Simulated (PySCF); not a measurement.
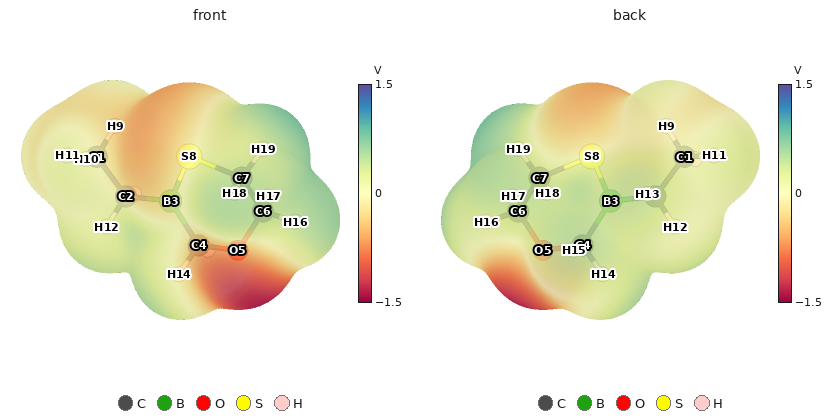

Figure 1: C5H11BOS (SMILES CCB1COCCS1). The molecular electrostatic potential painted on the density surface at 0.001 e/bohr³, seen from the front and from behind; the colour scale runs from red (negative) to blue (positive).

Geometry: GFN2-xTB.

All numbers below come from PBE0/pcSseg-1, SCF density, gas phase, non-relativistic (PySCF 2.14.0).

```xyz
19

C     2.7924   -0.8155   -0.5353
C     1.8980    0.4267   -0.5280
B     0.3902    0.1831   -0.0941
C    -0.5349    1.4502    0.1755
O    -1.8780    1.2336    0.6143
C    -2.5100    0.1536   -0.0160
C    -1.9905   -1.1894    0.4775
S    -0.2392   -1.4643    0.0031
H     2.3836   -1.5751   -1.1977
H     2.8586   -1.2423    0.4627
H     3.7976   -0.5687   -0.8711
H     2.3569    1.1875    0.1104
H     1.9055    0.8598   -1.5342
H    -0.0992    2.0911    0.9483
H    -0.5697    2.0670   -0.7413
H    -3.5710    0.2444    0.2370
H    -2.3983    0.2182   -1.1098
H    -2.0469   -1.2385    1.5645
H    -2.5549   -2.0119    0.0420
```

> Where is the surface potential most negative and most positive?

The most negative region (about −1.3 V, or −30 kcal/mol for a unit charge) lies over O5, the most positive (about +0.8 V, or +18 kcal/mol for a unit charge) over H19. O5 is a likely acceptor of a hydrogen bond.

Cost: the PBE0/pcSseg-1 NMR shielding run behind this (19 atoms in its input) took 65 s of wall time on one thread of Arm Neoverse N1, with a peak memory of 0.88 GiB. The host was shared, so the time is rough.
